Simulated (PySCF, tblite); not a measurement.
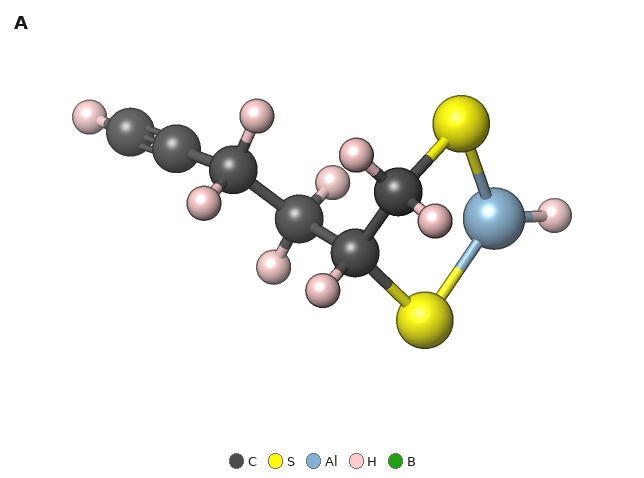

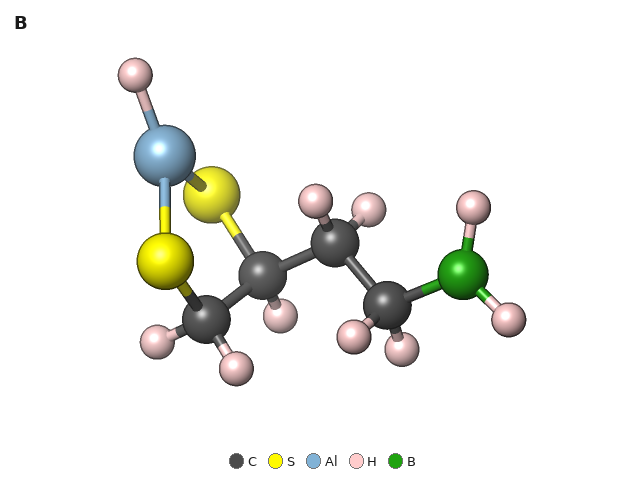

Two related species, optimised with GFN2-xTB; properties computed with PySCF 2.14.0. Both: charge 0, singlet.

What are A and B?

A is C6H9AlS2, B is C4H10AlBS2.

Compare them. With PBE0/pcSseg-1: dipole moment (D), HOMO–LUMO gap (eV), HOMO energy (Kohn–Sham orbital) (eV), shielding of Al (ppm), Hirshfeld charge of Al (e), IAO charge of Al (e). With GFN2-xTB: mean Al–H length (Å), mean Al–S length (Å).

```json
{"quantity": "dipole moment (D)", "A": "0.77", "B": "1.22"}
{"quantity": "HOMO–LUMO gap (eV)", "A": "5.82", "B": "5.40"}
{"quantity": "HOMO energy (Kohn–Sham orbital) (eV)", "A": "−7.07", "B": "−6.95"}
{"quantity": "shielding of Al (ppm)", "A": "297.8", "B": "298.5"}
{"quantity": "Hirshfeld charge of Al (e)", "A": "0.43", "B": "0.43"}
{"quantity": "IAO charge of Al (e)", "A": "0.66", "B": "0.66"}
{"quantity": "mean Al–H length (Å)", "A": "1.513", "B": "1.513"}
{"quantity": "mean Al–S length (Å)", "A": "2.201", "B": "2.201"}
```

Each is one conformer, and GFN2-xTB frequency runs at these geometries show minima.

The geometry is semi-empirical. Around Al, B such bond lengths and angles can be off by a tenth of an ångström or more and by several degrees, and values that hang on the shape move with them.

Wall times with 18 atoms in the input: PBE0/pcSseg-1 NMR shielding in PySCF (2 runs), 75 to 86 s each. They ran on one thread of Arm Neoverse N1. The hosts were shared with other jobs, which can slow a run.
